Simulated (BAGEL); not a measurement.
**HF/6-31G(d) (density fitting with qzvpp-jkfit, spherical functions) run of C2H5O− (SMILES CC[O-])**

What is the vertical ionisation energy of C2H5O− at HF/6-31G* (density fitting with qzvpp-jkfit, spherical functions)? 

Program for the calculation: BAGEL 1.2.2.

2 further runs of the same task are left out: 2 set aside as unsound or not needed. Runs told in other sessions of the task aren't counted.

### Step 1. The system as given

C2H5O−: 8 atoms, total charge -1, spin state singlet. As SMILES, `CC[O-]`. Geometry: relaxed at GFN2-xTB.

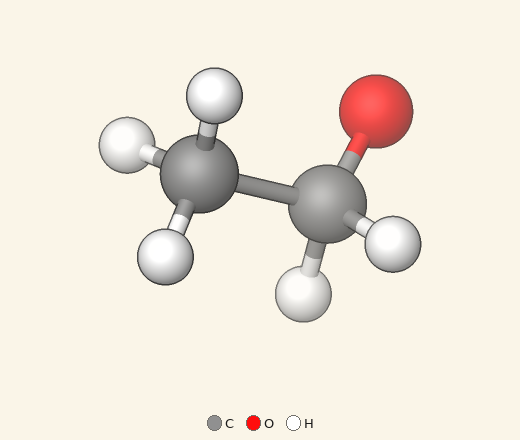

Viewed from a chosen angle; carbon grey, oxygen red, hydrogen white.

### Step 2. A single-point energy at HF/6-31G(d) (density fitting with qzvpp-jkfit, spherical functions)

Contents of job.json:

```json
{ "bagel": [

{
  "title": "molecule",
  "basis": "6-31gs.json",
  "df_basis": "qzvpp-jkfit",
  "angstrom": true,
  "geometry": [
    { "atom": "C", "xyz": [   -0.446280,    0.594230,   -0.263520 ] },
    { "atom": "C", "xyz": [    0.477670,   -0.570660,    0.267650 ] },
    { "atom": "O", "xyz": [    1.695330,   -0.242880,    0.563060 ] },
    { "atom": "H", "xyz": [   -1.454700,    0.230950,   -0.482150 ] },
    { "atom": "H", "xyz": [   -0.015560,    1.016440,   -1.170930 ] },
    { "atom": "H", "xyz": [   -0.506470,    1.382800,    0.486080 ] },
    { "atom": "H", "xyz": [    0.380600,   -1.390740,   -0.549500 ] },
    { "atom": "H", "xyz": [   -0.130580,   -1.020160,    1.149300 ] }
  ]
},
{
  "title": "hf",
  "charge": -1
},
{
  "title": "print",
  "file": "orbitals.molden",
  "orbitals": true
}

]}
```

The basis set 6-31G* is read from a file made from the Basis Set Exchange's data (not shown).

Launch:

```bash
$ BAGEL_NUM_THREADS=1 BAGEL job.json > job.out
```

Log:

```text
* using 1 threads per process

  ===============================================================
  ===============================================================

  *** Geometry ***

  { "atom" : "C", "xyz" : [     -0.843347,      1.122932,     -0.497981 ] },
  { "atom" : "C", "xyz" : [      0.902665,     -1.078391,      0.505785 ] },
  { "atom" : "O", "xyz" : [      3.203709,     -0.458977,      1.064029 ] },
  { "atom" : "H", "xyz" : [     -2.748985,      0.436432,     -0.911131 ] },
  { "atom" : "H", "xyz" : [     -0.029404,      1.920793,     -2.212737 ] },
  { "atom" : "H", "xyz" : [     -0.957090,      2.613113,      0.918558 ] },
  { "atom" : "H", "xyz" : [      0.719230,     -2.628118,     -1.038405 ] },
  { "atom" : "H", "xyz" : [     -0.246760,     -1.927823,      2.171862 ] },

  Number of auxiliary basis functions:      317

  Since a DF basis is specified, we compute 2- and 3-index integrals:
    o Being stored without compression. Storage requirement is 0.007 GB

  Number of basis functions:       52
  Number of electrons      :       25

    * METHOD: MOLECULE                             0.08

  *** RHF ***

  === Nuclear Repulsion ===
    74.3409143800

      * DIIS with orbital gradients will be used.

  === RHF iteration (6-31gs.json) ===
      0       -153.16390637          0.03200830           0.01
      1       -153.32233697          0.02035735           0.01
      2       -153.42416357          0.00311244           0.01
      3       -153.42636062          0.00103033           0.01
      4       -153.42660826          0.00017692           0.01
      5       -153.42661966          0.00004814           0.01
      6       -153.42662060          0.00001591           0.01
      7       -153.42662070          0.00000400           0.01
      8       -153.42662071          0.00000088           0.01
      9       -153.42662071          0.00000024           0.01
     10       -153.42662071          0.00000009           0.01
     11       -153.42662071          0.00000002           0.01
     12       -153.42662071          0.00000001           0.01
    * SCF iteration converged.

    * Permanent dipole moment:
           (    1.416592,    -0.418237,     0.517659) a.u.

    * METHOD: HF                                   0.24

    * METHOD: PRINT                                0.01

  ===============================================================
```

Wall time 0.48 s (1 thread of Arm Neoverse V2, shared host); peak memory 0.084 GiB.

### Step 3. Doublet neutral C2H5O

Edit job.json of step 2 so:

```diff
@@ -19,4 +19,4 @@
 {
-  "title": "hf",
-  "charge": -1
+  "title": "uhf",
+  "nopen": 1
 },
```

The basis set 6-31G* is read from a file made from the Basis Set Exchange's data (not shown).

Launch:

```bash
$ BAGEL_NUM_THREADS=1 BAGEL job.json > job.out
```

Log:

```text
* using 1 threads per process

  ===============================================================
  ===============================================================

  *** Geometry ***

  { "atom" : "C", "xyz" : [     -0.843347,      1.122932,     -0.497981 ] },
  { "atom" : "C", "xyz" : [      0.902665,     -1.078391,      0.505785 ] },
  { "atom" : "O", "xyz" : [      3.203709,     -0.458977,      1.064029 ] },
  { "atom" : "H", "xyz" : [     -2.748985,      0.436432,     -0.911131 ] },
  { "atom" : "H", "xyz" : [     -0.029404,      1.920793,     -2.212737 ] },
  { "atom" : "H", "xyz" : [     -0.957090,      2.613113,      0.918558 ] },
  { "atom" : "H", "xyz" : [      0.719230,     -2.628118,     -1.038405 ] },
  { "atom" : "H", "xyz" : [     -0.246760,     -1.927823,      2.171862 ] },

  Number of auxiliary basis functions:      317

  Since a DF basis is specified, we compute 2- and 3-index integrals:
    o Being stored without compression. Storage requirement is 0.007 GB

  Number of basis functions:       52
  Number of electrons      :       25

    * METHOD: MOLECULE                             0.08

  *** Open-shell HF ***

  === Nuclear Repulsion ===
    74.3409143800

      * DIIS with orbital gradients will be used.

  === UHF iteration (6-31gs.json) ===
      0       -153.14186257          0.05749599           0.03
      1       -153.28713008          0.04657555           0.03
      2       -153.36826020          0.03084696           0.03
      3       -153.42929492          0.00586687           0.03
      4       -153.44008435          0.00261270           0.03
      5       -153.44203377          0.00088106           0.03
      6       -153.44224496          0.00014517           0.03
      7       -153.44227199          0.00003338           0.03
      8       -153.44228186          0.00001702           0.03
      9       -153.44228638          0.00001018           0.03
     10       -153.44228791          0.00000595           0.03
     11       -153.44228847          0.00000166           0.03
     12       -153.44228848          0.00000101           0.03
     13       -153.44228849          0.00000094           0.03
     14       -153.44228849          0.00000093           0.03
     15       -153.44228849          0.00000093           0.03
     16       -153.44228849          0.00000092           0.03
     17       -153.44228849          0.00000091           0.03
     18       -153.44228850          0.00000088           0.03
     19       -153.44228851          0.00000086           0.03
     20       -153.44228852          0.00000078           0.03
     21       -153.44228855          0.00000059           0.03
     22       -153.44228856          0.00000041           0.03
     23       -153.44228858          0.00000025           0.03
     24       -153.44228858          0.00000017           0.03
     25       -153.44228859          0.00000012           0.03
     26       -153.44228859          0.00000005           0.03
     27       -153.44228859          0.00000003           0.03
     28       -153.44228859          0.00000003           0.03
     29       -153.44228859          0.00000003           0.03
     30       -153.44228859          0.00000002           0.03
     31       -153.44228859          0.00000002           0.03
     32       -153.44228859          0.00000001           0.03
     33       -153.44228859          0.00000001           0.03
    * SCF iteration converged.

    * S^2 (UHF) is 0.7624

    * Permanent dipole moment:
           (    0.622370,     0.189677,     0.144014) a.u.

    * METHOD: UHF                                  1.04

    * METHOD: PRINT                                0.01

  ===============================================================
```

Run time: 1.3 s. Hardware: 1 thread of Arm Neoverse V2, shared host; peak memory 0.084 GiB.

### Step 4. Summary of results

Level: HF/6-31G* (density fitting with qzvpp-jkfit, spherical functions).

```
                                                             quantity          value
                                         singlet C2H5O−: total energy  -153.42662 Eh
                                          singlet C2H5O−: HOMO energy       -2.17 eV
                                          singlet C2H5O−: LUMO energy       11.89 eV
singlet C2H5O−: HOMO–LUMO gap (to an unbound level, set by the basis)       14.06 eV
                                  doublet neutral C2H5O: total energy  -153.44229 Eh
                                 doublet neutral C2H5O: dipole moment         1.69 D
                                          doublet neutral C2H5O: ⟨S²⟩          0.762
                  vertical detachment energy (to the doublet neutral)      -0.426 eV
```

**Reading.** The species is unbound against losing an electron at this level, by 0.43 eV (−41.1 kJ/mol); missing correlation or diffuse functions can give that sign where the real anion is bound.
